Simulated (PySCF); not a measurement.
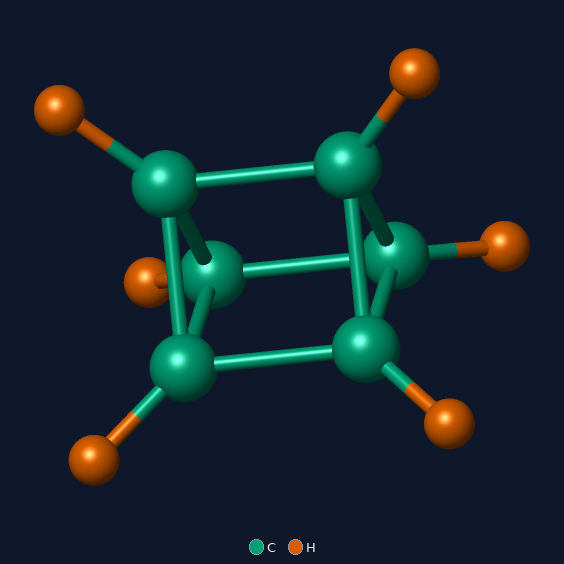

Figure drawn from computed geometries.

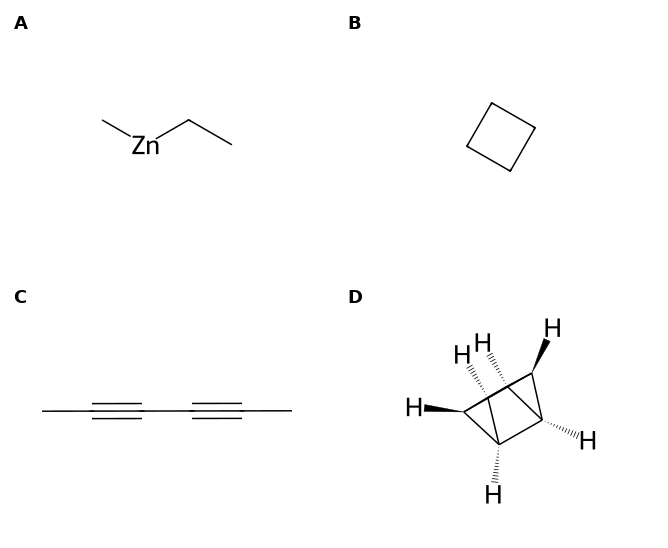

The first picture shows one of the molecules drawn in the second. Which?

Answer. D, `C12C3C1C1C2C31`.

Run times: 4 timed runs behind this (inputs of 12 atoms) took 44 s to 1.7 min of wall time each, on 1 to 2 threads of various AMD EPYC and Intel Xeon processors. The hosts were shared with other jobs, which can slow a run.
